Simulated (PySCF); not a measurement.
## Electronic structure of C3H7GeN3O (SMILES COc1ncn[n]1[GeH3]) in real space

Input file:

```
{"job": {"kind": "uv", "xc": "CAM-B3LYP", "basis": "def2-SVPD", "nstates": 8, "ntriplets": 3}, "charge": 0, "multiplicity": 1}
C     -1.635228     1.739630     0.476623
O     -0.370471     1.112946     0.338959
C     -0.413454    -0.148771    -0.078111
N     -1.429964    -0.908899    -0.393547
C     -0.817591    -2.069278    -0.739174
N      0.482862    -2.045224    -0.649119
N      0.760499    -0.789754    -0.216626
Ge     2.391408    -0.043441     0.130204
H     -1.434636     2.760066     0.795260
H     -2.238250     1.218058     1.222849
H     -2.168985     1.732625    -0.475948
H     -1.366179    -2.931106    -1.059070
H      3.362871    -1.128300    -0.160893
H      2.363169     0.373607     1.563205
H      2.509537     1.135831    -0.776526
```

Command:

```sh
OMP_NUM_THREADS=1 python probes_run.py task.json out
```

Geometry: GFN2-xTB.

The calculation used CAM-B3LYP/def2-SVPD, SCF density, gas phase in PySCF.

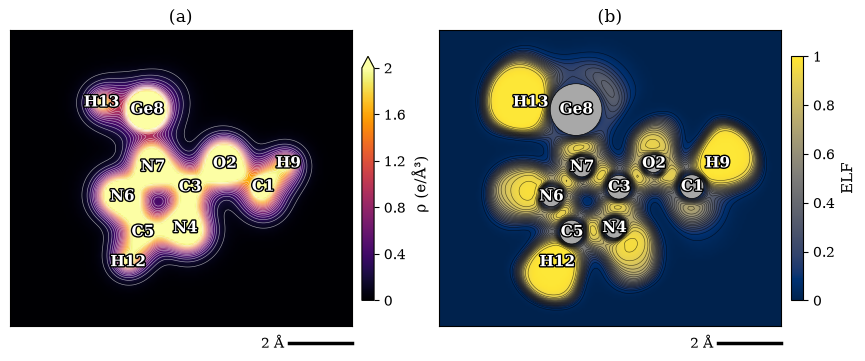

Figure 1. (a) electron density; (b) ELF on the plane of atoms C5, N6 and N7. Grey discs cover the atomic cores in the ELF map.

### What does the map show?

- Atoms in the plane: C, O, N, Ge and H.
- C–N (1.30 Å): the density is about 2.7 e/Å³ at the midpoint; the ELF peaks at about 0.90 between the atoms; localised, covalent bonding.
- C–O (1.33 Å): ρ at the midpoint is about 2.5 e/Å³; the ELF peaks at about 0.90 between the atoms, as expected for a polar covalent bond.
- N–N (1.36 Å): ρ at the midpoint is about 2.5 e/Å³; the ELF peaks at about 0.90 between the atoms, as expected for a covalent bond.
- Ge–N (1.83 Å): ρ at the midpoint is about 0.98 e/Å³; the ELF peaks at about 0.90 in the valence shell of N, 0.6 Å from its nucleus, and is about 0.50 at the midpoint.
- C–H (1.07 Å): ρ at the midpoint is about 2.1 e/Å³; the ELF climbs to about 1 towards the hydrogen, as it does in any bond to H; a covalent bond by its length.
- The ELF also peaks beside N4, N6 and O2, away from the bonds: lone-pair regions.

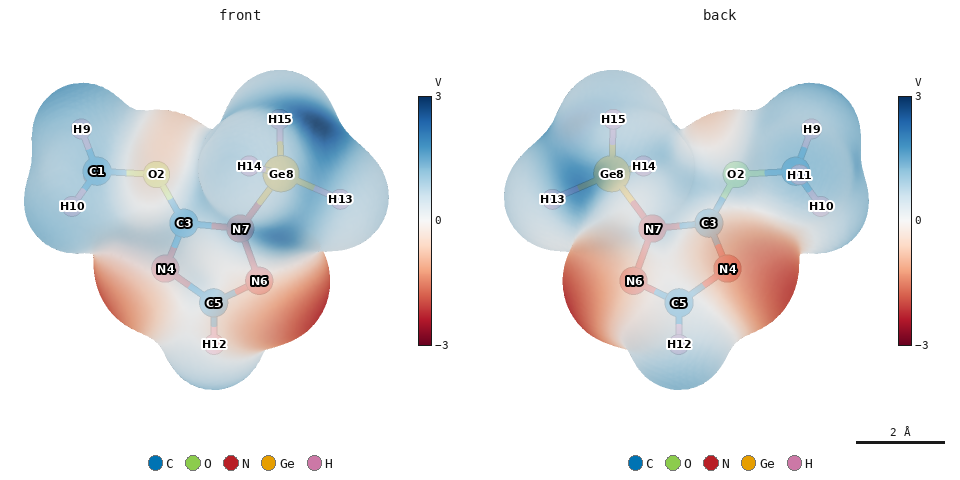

Figure 2. The electrostatic potential painted on the density surface at 0.004 e/bohr³, seen from the front and from behind; the colour scale runs from red (negative) to blue (positive).

### Where is the surface potential most negative and most positive?

The most negative region (about −2.1 V) lies over N6, the most positive (about +2.7 V) over Ge8. N6 is a likely acceptor of a hydrogen bond.

Timing: the TDDFT CAM-B3LYP/def2-SVPD run behind this (15 atoms in its input) took 3.2 min (wall time) on one thread (processor not recorded).
